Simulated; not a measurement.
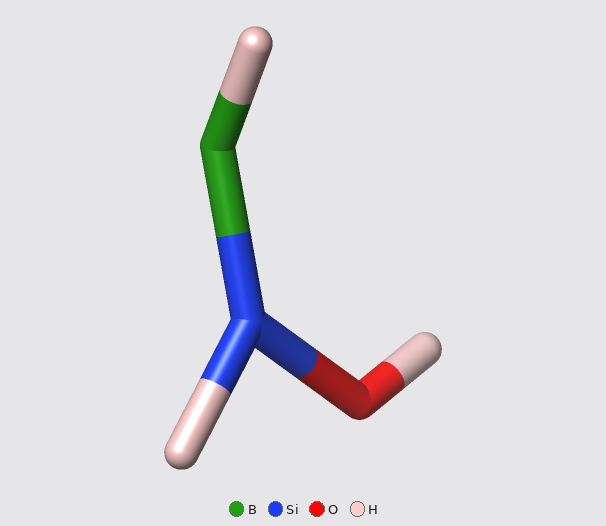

Geometry: atoms displaced at random (about 0.05 Å) from a stationary point of GFN2-xTB. Program: an electronic-structure code.

Compare dipole (D) at these levels: BHLYP-D4/def2-TZVPP; PBE-D4/def2-TZVPP; PBE0-D4/def2-TZVPP; RHF-CCSD(T) (frozen core)/def2-TZVPP; SPW92 (LDA)/def2-TZVPP; r2SCAN-D4/def2-TZVPP; ωB97M-V/def2-TZVPP.

```csv
level,dipole (D)
BHLYP-D4/def2-TZVPP,1.00
PBE-D4/def2-TZVPP,0.98
PBE0-D4/def2-TZVPP,0.98
RHF-CCSD(T) (frozen core)/def2-TZVPP,0.96
SPW92 (LDA)/def2-TZVPP,1.01
r2SCAN-D4/def2-TZVPP,0.99
ωB97M-V/def2-TZVPP,0.99
```

Cost: 7 timed runs behind this (inputs of 6 atoms) took 0.96 to 41 s of wall time each (median 1.3 s), on 4 threads (processor not recorded). The program was a development build.
